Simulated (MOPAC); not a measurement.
Energy and gradient calculation, with input and output: C$_{2}$H$_{6}$GeP (charge −1)

The run: energy and gradient calculation of C$_{2}$H$_{6}$GeP, charge −1, SMILES C=C[P-][GeH3]. Method and program: PM3, closed shell (MOPAC 23.2.5).

The geometry comes from this level: GFN2-xTB.

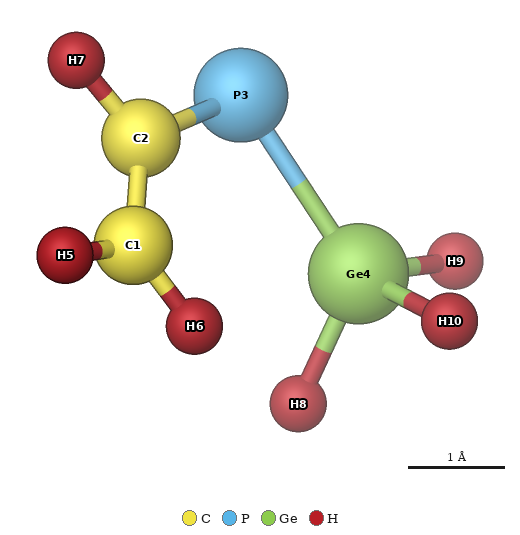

*The input geometry (ball-and-stick view, seen at a tilt; atoms are numbered from 1 in the order of the input). Sticks mark near contacts.*

Bond lengths as drawn: C–C 1.34 Å, C–H 1.08 to 1.09 Å, C–P 1.77 Å, Ge–H 1.54 to 1.55 Å and Ge–P 2.25 Å.

**Key numbers**

- outcome: converged
- total energy: −19.766388 hartree
- dispersion energy: 0.000000 hartree
- heat of formation: 12.43 kcal/mol
- basis functions: 22
- largest force: 1.866 eV/Å
- HOMO: −2.67 eV
- LUMO: 3.60 eV
- hardware: 1 thread of Arm Neoverse N1, 98 GiB of memory available, shared host
- peak memory: 0.11 GiB

MOPAC's energies along a path are heats of formation.

**Input (run.mop)**
```
DISP GRADIENTS 1SCF CHARGE=-1 SINGLET BONDS PM3 AUX(PRECISION=9) THREADS=1
job C2H6GeP
C=C[P-][GeH3]
C -0.613240 1 0.864140 1 -1.292980 1
C 0.713640 1 0.743160 1 -1.180400 1
P 1.718440 1 -0.077840 1 0.023520 1
Ge 0.140290 1 -0.914300 1 1.396500 1
H -1.064560 1 1.412590 1 -2.110350 1
H -1.288690 1 0.421170 1 -0.576620 1
H 1.337010 1 1.214800 1 -1.939750 1
H -0.898430 1 -1.959080 1 0.919070 1
H 0.768690 1 -1.703880 1 2.555010 1
H -0.813150 1 -0.000760 1 2.206010 1
```

Launched with:
```bash
mopac run.mop
```

**What the program printed**
```
MOPAC v23.2.5
PM3 CALCULATION RESULTS

 *  PM3        - The PM3 Hamiltonian to be used
 *  SINGLET    - SPIN STATE DEFINED AS A SINGLET
 *
 *
 *
 *                 CHARGE ON SYSTEM = -1
 *
 *
 *
 *  1SCF       - DO 1 SCF AND THEN STOP
 *  THREADS=1  - MULTI-THREADING NOT USED
 *  AUX        - OUTPUT AUXILIARY INFORMATION
 *  GRADIENTS  - ALL GRADIENTS TO BE PRINTED
 *  DISP       - PRINT DISPERSION AND HYDROGEN BOND ENERGIES
 *  BONDS      - FINAL BOND-ORDER MATRIX TO BE PRINTED
DISP GRADIENTS 1SCF CHARGE=-1 SINGLET BONDS PM3 AUX(PRECISION=9) THREADS=1
 job C2H6GeP
 C=C[P-][GeH3]
   ATOM   CHEMICAL          X               Y               Z
  NUMBER   SYMBOL      (ANGSTROMS)     (ANGSTROMS)     (ANGSTROMS)

     1       C         -0.61324000  *   0.86414000  *  -1.29298000  *
     2       C          0.71364000  *   0.74316000  *  -1.18040000  *
     3       P          1.71844000  *  -0.07784000  *   0.02352000  *
     4      Ge          0.14029000  *  -0.91430000  *   1.39650000  *
     5       H         -1.06456000  *   1.41259000  *  -2.11035000  *
     6       H         -1.28869000  *   0.42117000  *  -0.57662000  *
     7       H          1.33701000  *   1.21480000  *  -1.93975000  *
     8       H         -0.89843000  *  -1.95908000  *   0.91907000  *
     9       H          0.76869000  *  -1.70388000  *   2.55501000  *
    10       H         -0.81315000  *  -0.00076000  *   2.20601000  *

          CARTESIAN COORDINATES

    NO.       ATOM           X           Y           Z

     1         C         -0.6132      0.8641     -1.2930
     2         C          0.7136      0.7432     -1.1804
     3         P          1.7184     -0.0778      0.0235
     4        Ge          0.1403     -0.9143      1.3965
     5         H         -1.0646      1.4126     -2.1103
     6         H         -1.2887      0.4212     -0.5766
     7         H          1.3370      1.2148     -1.9398
     8         H         -0.8984     -1.9591      0.9191
     9         H          0.7687     -1.7039      2.5550
    10         H         -0.8132     -0.0008      2.2060

           Empirical Formula: C2 H6 P Ge  =    10 atoms

      MOLECULAR POINT GROUP   :   Cs

 SINGLET STATE CALCULATION

      RHF CALCULATION, NO. OF DOUBLY OCCUPIED LEVELS = 12

 -------------------------------------------------------------------------------
 DISP GRADIENTS 1SCF CHARGE=-1 SINGLET BONDS PM3 AUX(PRECISION=9) THREADS=1
 job C2H6GeP
 C=C[P-][GeH3]

     1SCF WAS SPECIFIED, SO BFGS WAS NOT USED
     SCF FIELD WAS ACHIEVED

                              PM3 CALCULATION

          FINAL HEAT OF FORMATION =         12.42847 KCAL/MOL =      52.00071 KJ/MOL

          TOTAL ENERGY            =     -12403.59579 KCAL/MOL = ELECTRONIC ENERGY + CORE-CORE REPULSION
          ENERGY OF ATOMS         =      12416.02426 KCAL/MOL
                              SUM =         12.42847 KCAL/MOL
          DISPERSION ENERGY       =          0.00000 KCAL/MOL
                              SUM =         12.42847 KCAL/MOL = FINAL HEAT OF FORMATION

          TOTAL ENERGY            =       -537.87082 EV
          ELECTRONIC ENERGY       =      -1684.49718 EV
          CORE-CORE REPULSION     =       1146.62636 EV
          COSMO AREA              =        132.34 SQUARE ANGSTROMS
          COSMO VOLUME            =        125.52 CUBIC ANGSTROMS

          GRADIENT NORM           =         57.66633          =       18.23569 PER ATOM
          IONIZATION POTENTIAL    =          2.665642 EV
          HOMO LUMO ENERGIES (EV) =         -2.666  3.597
          NO. OF FILLED LEVELS    =         12
          MOLECULAR WEIGHT        =        133.6332         POINT GROUP:  Cs

          MOLECULAR DIMENSIONS (Angstroms)

            Atom       Atom       Distance
            H     9    H     5     5.90244
            H     7    H     8     3.56912
            H     7    H    10     2.21384

          SCF CALCULATIONS        =          1

          WALL-CLOCK TIME         =      0.016 SECONDS
          COMPUTATION TIME        =      0.013 SECONDS

          LARGEST ATOMIC GRADIENTS

          Atom     Label                     Cartesian Gradients           Cartesian Coordinates       |Gradient|
                                           X          Y          Z        X          Y          Z

             4      Ge                  24.317     18.711    -30.161    0.14029   -0.91430    1.39650     43.024
             2       C                  14.164     -9.113     13.256    0.71364    0.74316   -1.18040     21.433
             1       C                 -17.898      1.180     -0.843   -0.61324    0.86414   -1.29298     17.957
             8       H                 -10.474     -9.346      5.309   -0.89843   -1.95908    0.91907     15.008
            10       H                 -10.090     -0.498     11.078   -0.81315   -0.00076    2.20601     14.993
             9       H                  -4.660     -5.533      8.694    0.76869   -1.70388    2.55501     11.310
             3       P                   0.703      3.568     -5.507    1.71844   -0.07784    0.02352      6.600
             6       H                   4.695      1.716     -2.901   -1.28869    0.42117   -0.57662      5.779
             7       H                  -4.585     -0.642      1.205    1.33701    1.21480   -1.93975      4.784
             5       H                   3.830     -0.042     -0.131   -1.06456    1.41259   -2.11035      3.832

       FINAL  POINT  AND  DERIVATIVES

   PARAMETER     ATOM    TYPE            VALUE        GRADIENT
      1          1  C    CARTESIAN X    -0.613240    -17.898372  KCAL/ANGSTROM
      2          1  C    CARTESIAN Y     0.864140      1.179686  KCAL/ANGSTROM
      3          1  C    CARTESIAN Z    -1.292980     -0.842799  KCAL/ANGSTROM
      4          2  C    CARTESIAN X     0.713640     14.163841  KCAL/ANGSTROM
      5          2  C    CARTESIAN Y     0.743160     -9.113077  KCAL/ANGSTROM
      6          2  C    CARTESIAN Z    -1.180400     13.256373  KCAL/ANGSTROM
      7          3  P    CARTESIAN X     1.718440      0.703463  KCAL/ANGSTROM
      8          3  P    CARTESIAN Y    -0.077840      3.567886  KCAL/ANGSTROM
      9          3  P    CARTESIAN Z     0.023520     -5.507226  KCAL/ANGSTROM
     10          4 Ge    CARTESIAN X     0.140290     24.316826  KCAL/ANGSTROM
     11          4 Ge    CARTESIAN Y    -0.914300     18.710938  KCAL/ANGSTROM
     12          4 Ge    CARTESIAN Z     1.396500    -30.160794  KCAL/ANGSTROM
     13          5  H    CARTESIAN X    -1.064560      3.829527  KCAL/ANGSTROM
     14          5  H    CARTESIAN Y     1.412590     -0.042226  KCAL/ANGSTROM
     15          5  H    CARTESIAN Z    -2.110350     -0.130796  KCAL/ANGSTROM
     16          6  H    CARTESIAN X    -1.288690      4.694714  KCAL/ANGSTROM
     17          6  H    CARTESIAN Y     0.421170      1.715602  KCAL/ANGSTROM
     18          6  H    CARTESIAN Z    -0.576620     -2.901389  KCAL/ANGSTROM
     19          7  H    CARTESIAN X     1.337010     -4.585124  KCAL/ANGSTROM
     20          7  H    CARTESIAN Y     1.214800     -0.641776  KCAL/ANGSTROM
     21          7  H    CARTESIAN Z    -1.939750      1.205122  KCAL/ANGSTROM
     22          8  H    CARTESIAN X    -0.898430    -10.473980  KCAL/ANGSTROM
     23          8  H    CARTESIAN Y    -1.959080     -9.345899  KCAL/ANGSTROM
     24          8  H    CARTESIAN Z     0.919070      5.309375  KCAL/ANGSTROM
     25          9  H    CARTESIAN X     0.768690     -4.660481  KCAL/ANGSTROM
     26          9  H    CARTESIAN Y    -1.703880     -5.533087  KCAL/ANGSTROM
     27          9  H    CARTESIAN Z     2.555010      8.694024  KCAL/ANGSTROM
     28         10  H    CARTESIAN X    -0.813150    -10.090415  KCAL/ANGSTROM
     29         10  H    CARTESIAN Y    -0.000760     -0.498047  KCAL/ANGSTROM
     30         10  H    CARTESIAN Z     2.206010     11.078110  KCAL/ANGSTROM

   ATOM   CHEMICAL          X               Y               Z
  NUMBER   SYMBOL      (ANGSTROMS)     (ANGSTROMS)     (ANGSTROMS)

     1       C         -0.61324000  *   0.86414000  *  -1.29298000  *
     2       C          0.71364000  *   0.74316000  *  -1.18040000  *
     3       P          1.71844000  *  -0.07784000  *   0.02352000  *
     4      Ge          0.14029000  *  -0.91430000  *   1.39650000  *
     5       H         -1.06456000  *   1.41259000  *  -2.11035000  *
     6       H         -1.28869000  *   0.42117000  *  -0.57662000  *
     7       H          1.33701000  *   1.21480000  *  -1.93975000  *
     8       H         -0.89843000  *  -1.95908000  *   0.91907000  *
     9       H          0.76869000  *  -1.70388000  *   2.55501000  *
    10       H         -0.81315000  *  -0.00076000  *   2.20601000  *

                             CARTESIAN COORDINATES

   1    C       -0.613240000     0.864140000    -1.292980000
   2    C        0.713640000     0.743160000    -1.180400000
   3    P        1.718440000    -0.077840000     0.023520000
   4   Ge        0.140290000    -0.914300000     1.396500000
   5    H       -1.064560000     1.412590000    -2.110350000
   6    H       -1.288690000     0.421170000    -0.576620000
   7    H        1.337010000     1.214800000    -1.939750000
   8    H       -0.898430000    -1.959080000     0.919070000
   9    H        0.768690000    -1.703880000     2.555010000
  10    H       -0.813150000    -0.000760000     2.206010000

           Empirical Formula: C2 H6 P Ge  =    10 atoms

      MOLECULAR POINT GROUP   :   Cs

                  EIGENVALUES
 -28.51811 -19.04546 -14.65314 -11.57595 -11.30429  -9.78222  -8.08303  -7.65080
  -6.35375  -6.06245  -4.48225  -2.66564   3.59667   4.22407   4.24703   5.74294
   6.15774   7.77885   8.26453   8.32347   9.65041  10.18082

              NET ATOMIC CHARGES AND DIPOLE CONTRIBUTIONS

  ATOM NO.   TYPE          CHARGE      No. of ELECS.   s-Pop       p-Pop
    1          C          -0.351433        4.3514     1.18619     3.16524
    2          C          -0.058057        4.0581     1.21187     2.84619
    3          P          -0.628392        5.6284     1.88042     3.74797
    4         Ge           0.126050        3.8739     0.63207     3.24188
    5          H           0.055973        0.9440     0.94403
    6          H           0.088721        0.9113     0.91128
    7          H           0.059437        0.9406     0.94056
    8          H          -0.104742        1.1047     1.10474
    9          H          -0.082815        1.0828     1.08282
   10          H          -0.104743        1.1047     1.10474
 DIPOLE           X         Y         Z       TOTAL
 POINT-CHG.    -1.912    -1.215     1.971     3.003
 HYBRID        -2.153     0.058     0.031     2.154
 SUM           -4.065    -1.158     2.002     4.677

          ATOMIC ORBITAL ELECTRON POPULATIONS

     Atom    s        px        py        pz
    1  C   1.18619   0.98364   1.13068   1.05092
    2  C   1.21187   0.94813   0.93756   0.96051
    3  P   1.88042   1.03946   1.55617   1.15234
    4 Ge   0.63207   1.06118   1.06437   1.11633
    5  H   0.94403
    6  H   0.91128
    7  H   0.94056
    8  H   1.10474
    9  H   1.08282
   10  H   1.10474

          BONDING CONTRIBUTION OF EACH M.O.

  1.6966  1.1089  1.6751  2.0003  2.0397  1.9623  1.8148  1.9157  1.7639  1.9687
  1.3876  0.5500 -2.0652 -2.1587 -2.1140 -2.1703 -1.9876 -1.5156 -2.0601 -1.9592
 -1.9383 -1.9144

            (VALENCIES)   BOND ORDERS

     1  C     (3.926)     2  C 1.878     5  H 0.972     6  H 0.963     3  P 0.097

     2  C     (3.938)     1  C 1.878     3  P 1.084     7  H 0.958

     3  P     (2.255)     2  C 1.084     4 Ge 0.970     1  C 0.097    10  H 0.026     8  H 0.026     9  H 0.021
                          5  H 0.013     7  H 0.013

     4 Ge     (3.808)     3  P 0.970     9  H 0.942     8  H 0.936    10  H 0.936     7  H 0.010

     5  H     (0.997)     1  C 0.972     3  P 0.013

     6  H     (0.992)     1  C 0.963

     7  H     (0.996)     2  C 0.958     3  P 0.013     4 Ge 0.010

     8  H     (0.989)     4 Ge 0.936     3  P 0.026     9  H 0.012    10  H 0.010

     9  H     (0.993)     4 Ge 0.942     3  P 0.021     8  H 0.012    10  H 0.012

    10  H     (0.989)     4 Ge 0.936     3  P 0.026     9  H 0.012     8  H 0.010

 *                    *
 * JOB ENDED NORMALLY *
 *                    *

 TOTAL JOB TIME:             0.03 SECONDS

 == MOPAC DONE ==
```

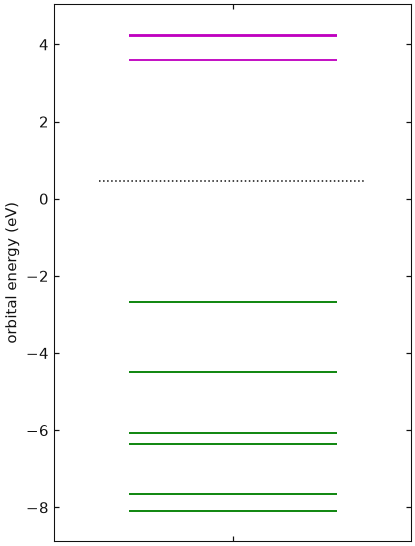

*Orbital energies near the frontier; the dotted line parts filled from empty levels, and levels within 0.02 eV of each other stand side by side.*

Highest filled −2.67 eV, lowest empty 3.60 eV, 6.27 eV apart.
